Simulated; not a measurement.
# Anchor groups on oligofuran 1 between Au (111), adatom

How much does the anchor group change the conductance?

**Method.** Plane waves with PAW datasets, PBE, no spin-orbit coupling. The bridge and the tips are relaxed, the rest of the electrodes held; T(E) comes from matching to semi-infinite leads, and G is the program's own average at 300 K. Faces are 3×3 cells of 74 metal atoms in all. The error column is the largest term of the program's estimate.

What came out:

| ends | G (G₀) | error term of G (%) |
| --- | --- | --- |
| methyl sulfide ends | 0.073 | 66 |
| direct metal-carbon ends | 0.34 | 54 |
| thiolate ends | 0.86 | 20 |

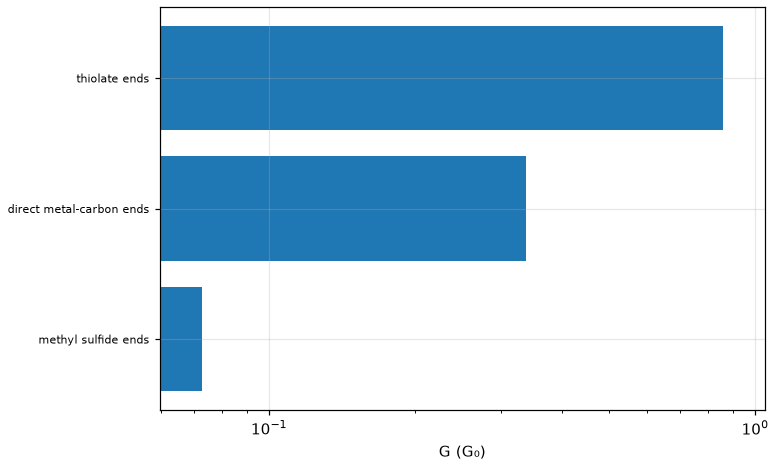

Conductance, on a logarithmic axis.

What this shows: The conductance runs from 0.073 G₀ (methyl sulfide ends) to 0.86 G₀ (thiolate ends), a factor of 12.

What the numbers leave out: One built geometry a row, whose anchor torsions and contact lengths can move G severalfold; rows with an error term over 50 % are rough, and junctions over 400 %, saturated chains with a gauche kink, phenylene ethynylenes twisted by over 30°, acetylide ends, chain electrodes and runs without the program's own G are left out. Semilocal functionals put frontier levels too near the Fermi level, so values are too high as a rule, most of all where a resonance reaches the Fermi level. No row is spin-polarised. Runs on some systems are kept out of this data set and are not in the table, so it may lack members of the series.

Measured cost of this study's runs, whether or not they are used above (SCF, transmission and DOS, PBE, k-mesh 4×4×1, cutoff 420 eV), all on 1 × NVIDIA GB200 (shared by up to 2 runs) with 16 threads of Arm Neoverse V2, shared host:

| formula | atoms | wall time |
| --- | --- | --- |
| H8Au74C6S2O | 91 | 3.2 min |
| H2Au74C4O | 81 | 3.6 min |
| H2Au74C4S2O | 83 | 2.7 min |
